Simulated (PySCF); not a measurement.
```xyz
6
charge 0, multiplicity 1
F     0.4319   -3.5768    1.1166
Mg    0.2392   -1.9157    0.6007
O     0.0418   -0.2190    0.0743
Al   -0.1410    1.3679   -0.4307
H     0.1485    1.7433   -1.9464
H    -0.5990    2.4732    0.6142
```

Work out the structure from the coordinates.

It has 6 atoms: 1 aluminium, 1 fluorine, 2 hydrogen, 1 magnesium and 1 oxygen (AlFH2MgO). Its SMILES string is `[F][Mg][O][AlH2]`. All atoms lie on one plane. Coordination: 1 Mg linear; 1 O linear; 1 Al trigonal planar.

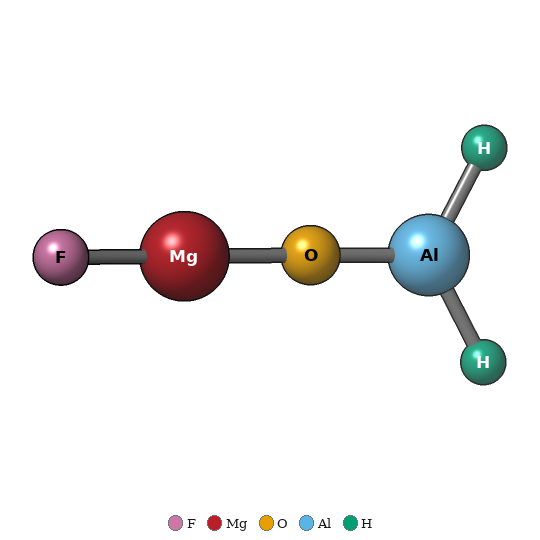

The picture comes from a calculation with PySCF.

The r2SCAN-D4/def2-TZVPP run behind this (6 atoms in its input) took 29 s of wall time on 2 threads of Arm Neoverse V1. The host was shared, so the time is rough.
